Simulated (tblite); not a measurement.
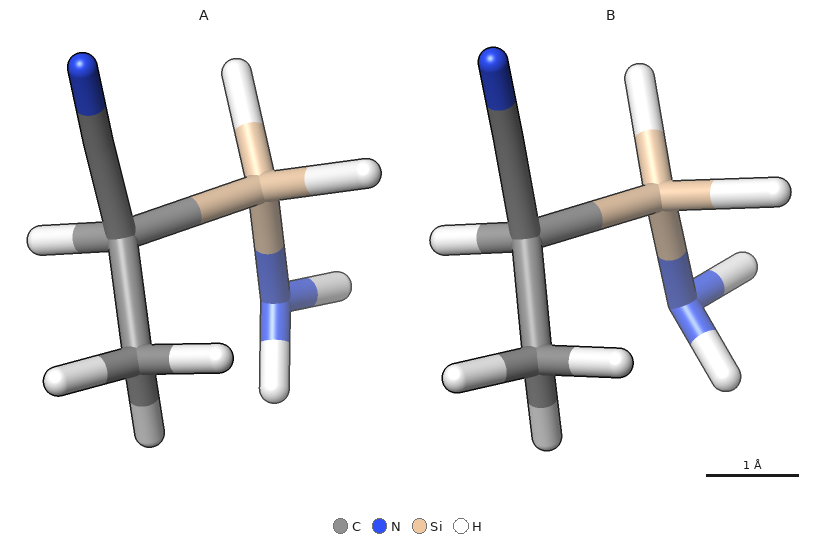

Two geometries of C₃H₈N₂Si, drawn at one scale. One is the start of a relaxation, the other its converged end. Style: stick. Shown from a free direction.

Method: GFN2-xTB geometry optimisation, gas phase in tblite. 

> Which one is relaxed?

Structure A is the relaxed one. An H atom moves most after the best rigid fit: 0.50 Å. Largest moves by element: H 0.50 Å, Si 0.15 Å, C 0.09 Å, N 0.09 Å. Among the contacts that change: C–C 1.492 → 1.429 Å, C–Si 1.876 → 1.923 Å, H–Si 1.482 → 1.460 Å, C–H 1.102 → 1.088 Å. Among the angles between lasting bonds that change: N–Si–H 104.8° → 116.7°, Si–N–H 109.2° → 119.9°, Si–N–H 108.8° → 118.4°. Over 71 geometry steps the energy falls by 6.82 kcal/mol.

The GFN2-xTB geometry optimisation behind this (14 atoms in its input) took 0.62 s of wall time on one thread of Arm Neoverse N1, with a peak memory of 0.18 GiB. The host was shared with other jobs.
